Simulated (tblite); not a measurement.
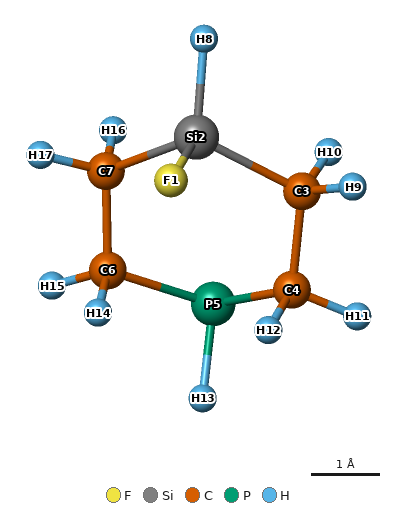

Starting structure of C4H10FPSi. Style: ball-and-stick. Shown at a tilt.

All numbers below come from GFN2-xTB geometry optimisation, gas phase in tblite.

```xyz
17

F    -0.0548   -1.8388    1.7204
Si   -0.2433   -1.6147    0.1308
C    -1.6010   -0.3565   -0.1161
C    -1.2314    1.0770    0.2926
P     0.1846    1.7509   -0.6875
C     1.5263    0.6308   -0.0674
C     1.3409   -0.8178   -0.5140
H    -0.5255   -2.9124   -0.5145
H    -2.4837   -0.6764    0.4535
H    -1.9023   -0.3675   -1.1733
H    -2.0945    1.7297    0.1543
H    -0.9755    1.1030    1.3677
H     0.4664    2.8797    0.1245
H     1.5796    0.7014    1.0258
H     2.4829    1.0140   -0.4485
H     1.3288   -0.8775   -1.5933
H     2.1956   -1.4127   -0.1648
```

Q: What does the optimiser find from here?

A: After 47 geometry steps the energy has fallen by 2.15 kcal/mol. The largest move after the best rigid fit is that of H13, 0.11 Å. By element the largest moves are H 0.11 Å, P 0.10 Å, F 0.06 Å, C 0.05 Å, Si 0.05 Å. Among the contacts that change: Si2–C3 1.867 → 1.899 Å, Si2–H8 1.477 → 1.455 Å, C4–P5 1.849 → 1.864 Å, P5–H13 1.419 → 1.406 Å. Bond angles that change, for instance: F1–Si2–H8 109.3° → 104.5°, C3–Si2–C7 106.3° → 109.4°, C4–P5–H13 98.0° → 94.9°.

Final geometry:

```xyz
17

F    -0.0719   -1.8737    1.6775
Si   -0.2400   -1.5985    0.0866
C    -1.6520   -0.3434   -0.1097
C    -1.2240    1.0637    0.3123
P     0.1633    1.6881   -0.7639
C     1.5241    0.6323   -0.0523
C     1.3855   -0.8203   -0.5124
H    -0.5219   -2.9073   -0.4825
H    -2.5164   -0.6492    0.4837
H    -1.9805   -0.3131   -1.1501
H    -2.0595    1.7627    0.2065
H    -0.9067    1.0699    1.3593
H     0.4459    2.8063    0.0404
H     1.5012    0.6917    1.0398
H     2.4757    1.0497   -0.3962
H     1.4323   -0.8500   -1.6024
H     2.2381   -1.3965   -0.1462
```

The end point in the same view:

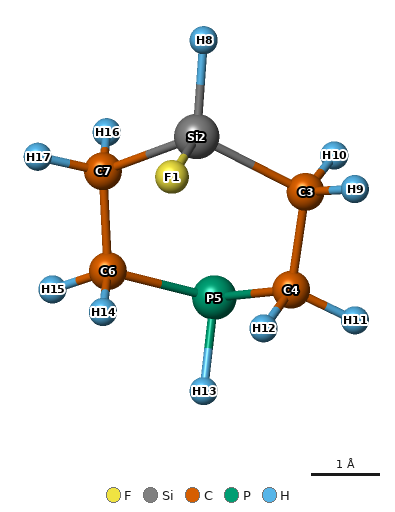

Time and hardware: the GFN2-xTB geometry optimisation behind this (17 atoms in its input) took 0.26 s on one thread of Arm Neoverse V2, with a peak memory of 0.18 GiB. The host was shared with other jobs, which can slow a run.
